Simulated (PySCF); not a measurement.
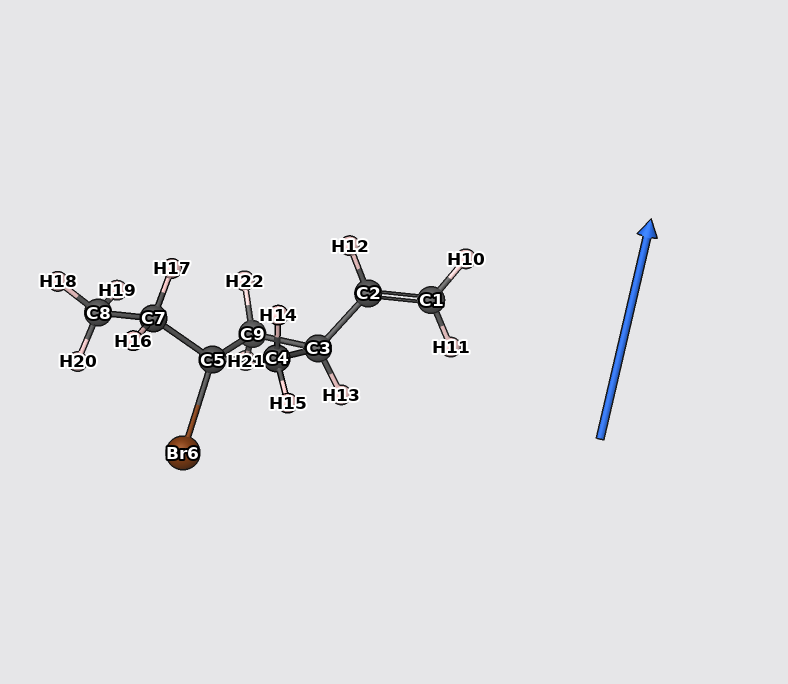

The arrow beside the molecule shows the direction of the dipole moment, from the negative to the positive end (its length means nothing). Computed geometry: GFN2-xTB optimisation. No frequency run is at hand to confirm it as a minimum. Level of theory: PBE0/pcSseg-1, gas phase (PySCF 2.14.0).

**Estimate the dipole moment.**

2.00 D; it points from the side of Br6 to the side of H10 (the outermost atoms at the two ends).

The geometry is semi-empirical. Around Br such bond lengths and angles can be off by a tenth of an ångström or more and by several degrees, and values that hang on the shape move with them.

Cost: the PBE0/pcSseg-1 NMR shielding run behind this (22 atoms in its input) took 71 s on one thread of Intel Xeon Platinum 8581C, with a peak memory of 1.1 GiB. The host was shared with other jobs.
